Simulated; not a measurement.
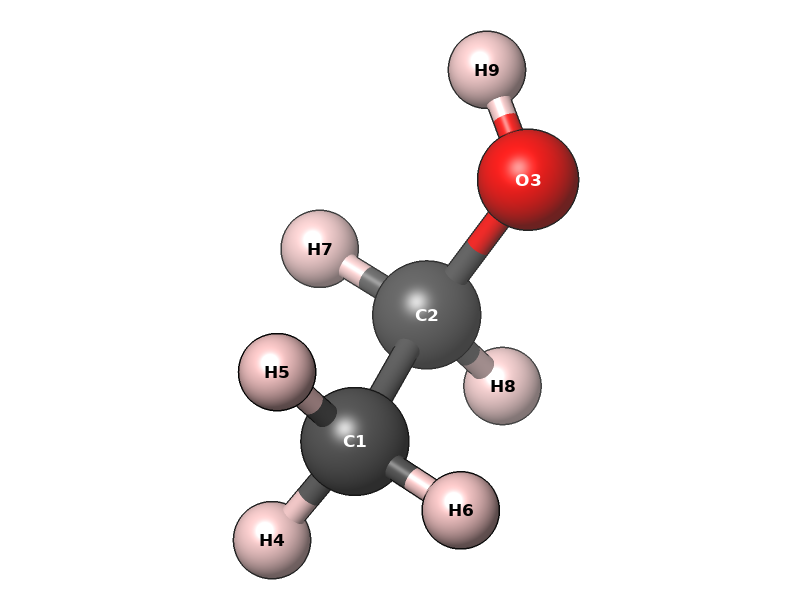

Source: calculation with the program.

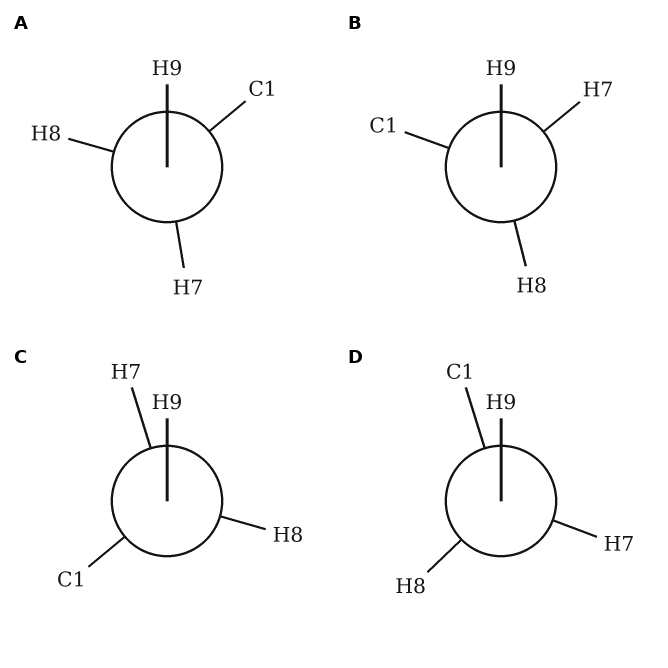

Depth is shown by fading: the farther an atom, the more it takes the colour of the background. Bonds that would overlap in a projection are set slightly apart. Geometry: moved along internal coordinates away from the minimum.

### Which Newman projection shows the view along O3–C2, with O3 in front?

C. The torsion angle H9–O3–C2–C1 is −130°, anticlinal.

Run time: the run behind this (9 atoms in its input) took 1.5 s on 2 threads (processor not recorded). The program was a development build.
